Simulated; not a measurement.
## Redistribution: SiH2Br2 + SiH(CH3)Br2 → SiH2(CH3)Br + SiHBr3

Species: SiH2Br2 (dibromosilane) `Br[SiH2]Br`, singlet; SiH(CH3)Br2, singlet; SiH2(CH3)Br, singlet; SiHBr3 `Br[SiH](Br)Br`, singlet. The partners trade Br for CH3; both sit on Si, so the bond types are kept.

Shapes, held fixed at every level: PBE0-D4/def2-TZVP. Programs: an electronic-structure code. The zero-point and thermal change to 298 K, harmonic and unscaled (PBE0-D4/def2-TZVP), is -0.3 kJ/mol.

```json
{"level": "SPW92/def2-TZVPP", "kind": "LDA", "ΔH(298 K) (kJ/mol)": "+6.9", "less CCSD(T)/def2-TZVPP": "-2.1"}
{"level": "PBE-D4/def2-TZVPP", "kind": "GGA", "ΔH(298 K) (kJ/mol)": "+6.6", "less CCSD(T)/def2-TZVPP": "-2.4"}
{"level": "r2SCAN-D4/def2-TZVPP", "kind": "meta-GGA", "ΔH(298 K) (kJ/mol)": "+8.2", "less CCSD(T)/def2-TZVPP": "-0.8"}
{"level": "B3LYP-D4/def2-TZVPP", "kind": "global hybrid", "ΔH(298 K) (kJ/mol)": "+7.6", "less CCSD(T)/def2-TZVPP": "-1.4"}
{"level": "PBE0-D4/def2-TZVPP", "kind": "global hybrid", "ΔH(298 K) (kJ/mol)": "+7.9", "less CCSD(T)/def2-TZVPP": "-1.1"}
{"level": "MP2/def2-TZVPP", "kind": "perturbation theory", "ΔH(298 K) (kJ/mol)": "+8.1", "less CCSD(T)/def2-TZVPP": "-0.9"}
{"level": "CCSD(T)/def2-TZVPP", "kind": "coupled cluster or CI", "ΔH(298 K) (kJ/mol)": "+9.0", "less CCSD(T)/def2-TZVPP": "0.0"}
```

The highest level, CCSD(T)/def2-TZVPP, gives ΔH(298 K) = +9.0 kJ/mol; the levels span +6.6 to +9.0. The column of differences is taken from that level and isn't an error. No measured value is set beside it here. Relativity is left out for Br unless named. Correlated rows may include outer-core shells of Br, which these sets cover unevenly.

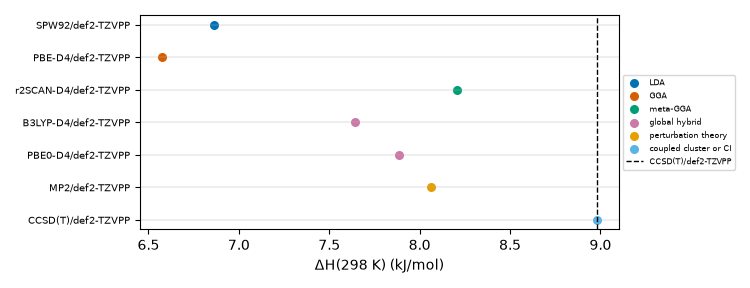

The values of the table, level by level.

Cost: 28 timed runs behind this (inputs of 5 to 8 atoms) needed 0.55 s to 5.3 min of wall time each (median 3.1 s), on 2 to 4 threads of Arm Neoverse V1 or Intel Xeon Platinum 8488C (where recorded). Among them: PBE-D4/def2-TZVPP single point (4 runs), 1.1 to 4.1 s each; r2SCAN-D4/def2-TZVPP single point (4 runs), 1.9 to 8.5 s each; B3LYP-D4/def2-TZVPP single point (4 runs), 1.9 to 10 s each; PBE0-D4/def2-TZVP vibrational analysis (4 runs), 32 s to 4.1 min each. This isn't a like-for-like benchmark. Some hosts were shared, so the times are rough. The program was a development build.
